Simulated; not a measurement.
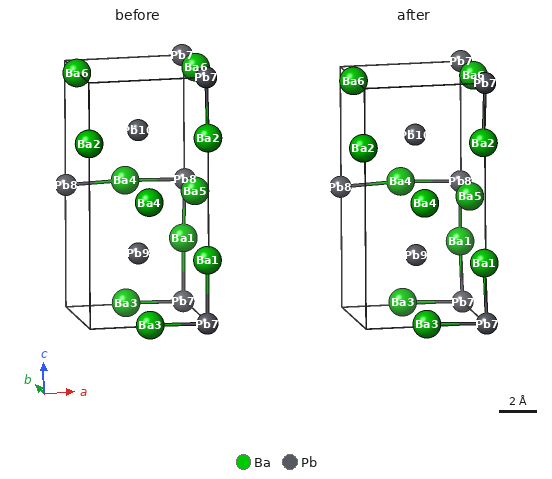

The structure of a crystal of Ba3Pb2 (a generated structure, set up in P1) (coarse preliminary run) before (left) and after (right) a relaxation, at one scale.

Style: ball-and-stick. Shown: the cell of the calculation, slightly off an axis.

Method: DFT PBE, scalar-relativistic, plane waves, PAW. (plane-wave cutoff 420 eV; k-point mesh 4 × 4 × 2; occupations gaussian; smearing width 0.2 eV; no spin polarisation; cell and atoms relaxed; force threshold 0.025 eV/Å; at most 60 steps)

Q: Summarise the run.

A: The run was cut off at its time limit before the relaxation converged, so the last structure is only a point on the way. The energy falls by 0.182 eV per cell of the calculation in 2 geometry steps. Largest force component: 0.68 eV/Å at the start, 0.039 eV/Å at the end. Pressure: 0.23 GPa at the start and 0.00 GPa at the end. The largest move relative to the cell is that of Ba5, 0.17 Å along [−2 −1 −1]. By element the largest moves are Ba 0.17 Å, Pb 0.12 Å. Cell: a 6.576 → 6.644 Å (+1.0 %), b 6.504 → 6.626 Å (+1.9 %), c 13.561 → 13.266 Å (−2.2 %), α 88.6° → 89.4°, β 89.4° → 89.8°, γ 90.6° → 90.2°. Volume +0.7 %. Near-neighbour distances that change, for instance: Ba5–Pb8 3.148 → 3.327 Å, Ba1–Pb7 3.485 → 3.317 Å, Ba3–Pb7 3.164 → 3.330 Å, Ba2–Pb8 3.474 → 3.311 Å. Among the angles between lasting bonds that change: Ba5–Pb8–Ba5 176.5° → 170.8°, Pb8–Ba5–Pb8 176.5° → 170.8°, Ba1–Pb8–Ba5 89.1° → 84.2°. The space group stays P1 (No. 1).

The PBE cell relaxation behind this (10 atoms in its input) was stopped at its time limit after 6.7 min of wall time on one thread of Arm Neoverse V1, with a peak memory of 0.98 GiB. Launch command: `dft run input.yaml --threads 1 --pin off --max-ram 2048MiB --backend cpu --events-out ev --progress --plain --runs-dir out`. The host was shared with other jobs. The program was a development build.
